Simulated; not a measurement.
# H8NSi2···H···H2O: what the fields show

Input file:

```
crystal:
  periodic: [false, false, false]
  atoms:
    - {symbol: Si, position_ang: [-0.373013, -0.852492, -0.367219]}
    - {symbol: H, position_ang: [-0.185118, 0.414808, 1.120353]}
    - {symbol: H, position_ang: [-0.410763, -1.736627, -1.601277]}
    - {symbol: H, position_ang: [-0.306964, -1.852262, 0.727485]}
    - {symbol: Si, position_ang: [-2.200932, 0.577483, -0.502709]}
    - {symbol: H, position_ang: [1.844103, 0.051351, 0.312399]}
    - {symbol: N, position_ang: [1.305730, -0.152177, -0.741735]}
    - {symbol: H, position_ang: [0.769115, 0.477440, 1.469595]}
    - {symbol: O, position_ang: [1.993879, 0.471220, 1.531096]}
    - {symbol: H, position_ang: [-2.877734, 0.628111, 0.818511]}
    - {symbol: H, position_ang: [-1.659736, 1.930273, -0.820690]}
    - {symbol: H, position_ang: [-3.203269, 0.234419, -1.554818]}
    - {symbol: H, position_ang: [1.225169, 0.758470, -1.185999]}
    - {symbol: H, position_ang: [1.820433, -0.754747, -1.375728]}
    - {symbol: H, position_ang: [2.259300, -0.195170, 2.170736]}
basis:
  gaussian: {orbitals: def2-TZVPP}
hamiltonian: {xc: pbe0, dispersion: d4}
output: {orbitals: {seedname: orbitals}}
```

Command:

```sh
dft run in.yaml --threads 8 --pin off --events-out ev --progress --plain --max-ram 19148MiB
```

A transition-state structure; geometry: PBE0-D4/def2-TZVP.

These are results of RKS PBE0-D4/def2-TZVPP, not measurements.

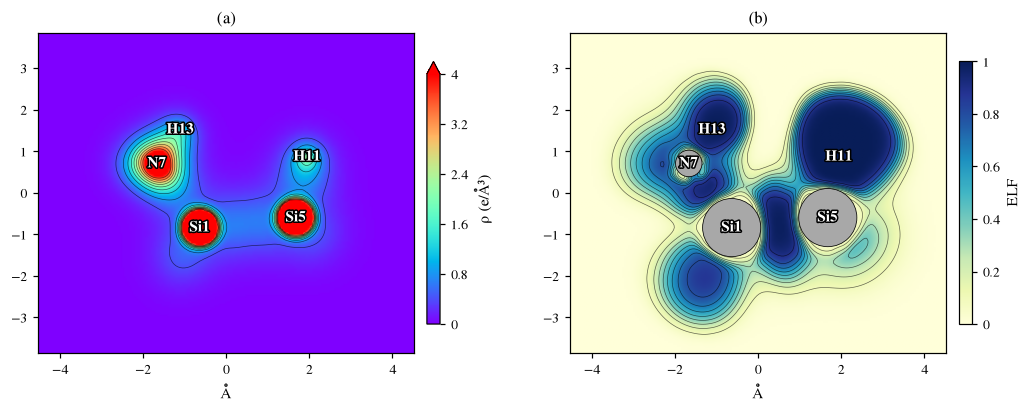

Figure 1. (a) total electron density; (b) electron localisation function on the plane of atoms Si5, Si1 and N7. Grey discs cover the atomic cores in the ELF map.

Question: Interpret the plot.

Answer: The plane passes through Si, N and H nuclei. Si–N (1.86 Å): ρ at the midpoint is about 0.88 e/Å³; the ELF peaks at about 0.95 between the atoms: a polar covalent bond. Si–Si (2.32 Å): ρ is about 0.65 e/Å³ halfway; the ELF peaks at about 1 between the atoms, as expected for a covalent bond. N–H (1.02 Å): ρ at the midpoint is about 2.9 e/Å³; the ELF climbs to about 1 towards the hydrogen, as it does in any bond to H: an ordinary covalent bond to hydrogen. Si–H (1.49 Å): ρ at the midpoint is about 0.79 e/Å³; the ELF climbs to about 1 towards the hydrogen.

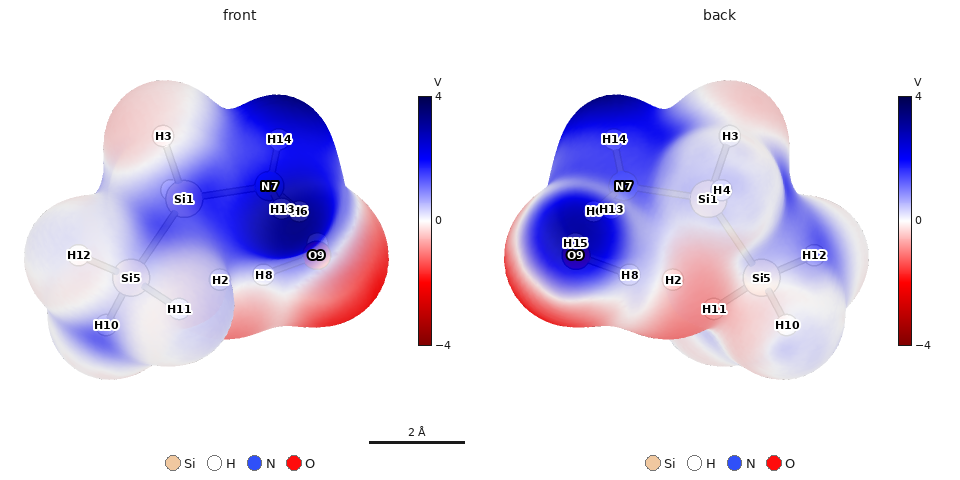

Figure 2. The electrostatic potential painted on the density surface at 0.004 e/bohr³, seen from the front and from behind; red is negative and blue positive.

Question: Where is the surface potential most negative and most positive?

Answer: The most negative region (about −1.8 V) lies over O9, the most positive (about +3.3 V) over H13 and H14. O9 is a likely acceptor of a hydrogen bond.

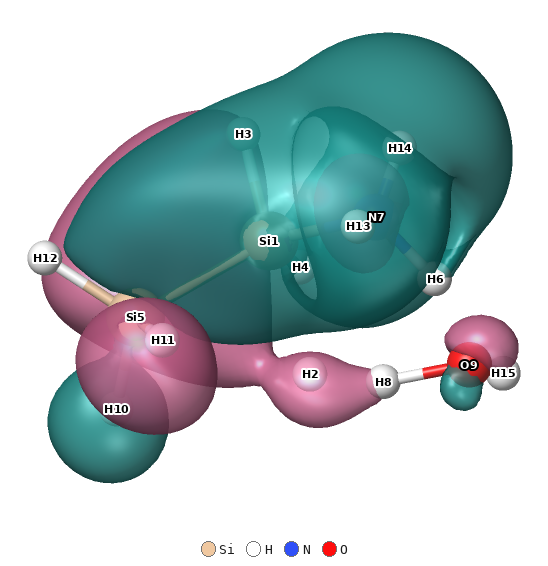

Figure 3. One frontier orbital at ±0.06 Å⁻³ᐟ² (teal and pink are the two phases), seen across its widest extent.

Question: Which orbital is it: HOMO or LUMO?

Answer: The LUMO, at −0.36 eV. Its weight (Hirshfeld) is mainly on Si1 (about 30 %), Si5 (about 20 %), N7 (about 10 %), H13 (about 10 %) and H14 (about 5 %).

The PBE0-D4/def2-TZVPP run behind this (15 atoms in its input) needed 1.9 s on 8 threads of Arm Neoverse V2. The host was shared with other jobs. The program was a development build.
